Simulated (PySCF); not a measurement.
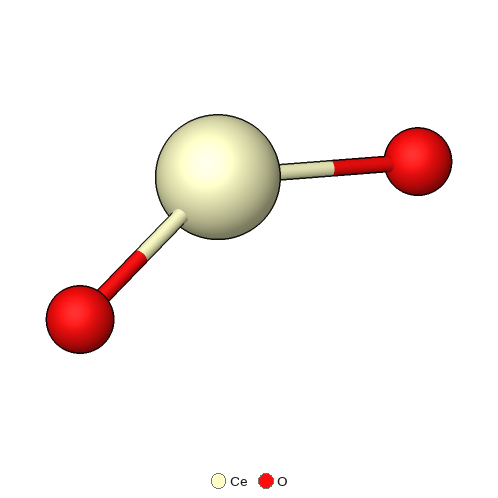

Charge 0, singlet. Harmonic vibrations computed with RKS-based PBE0, Ce def2-SVP with ECP28, O def2-SVP; scalar-relativistic core potentials; density fitting (PySCF 2.14.0) at a stationary point of the same level.

Is this a minimum or a saddle point?

A minimum: no imaginary frequency, and the lowest mode lies at 83 cm⁻¹.

List the wavenumbers.

3 modes: 83, 833, 851 cm⁻¹.

The search tried a few shapes and spins; others may lie lower.

Run time: the PySCF run behind this (3 atoms in its input) needed 1.7 min on 2 threads of Arm Neoverse N1. The host was shared with other jobs, which can slow a run.
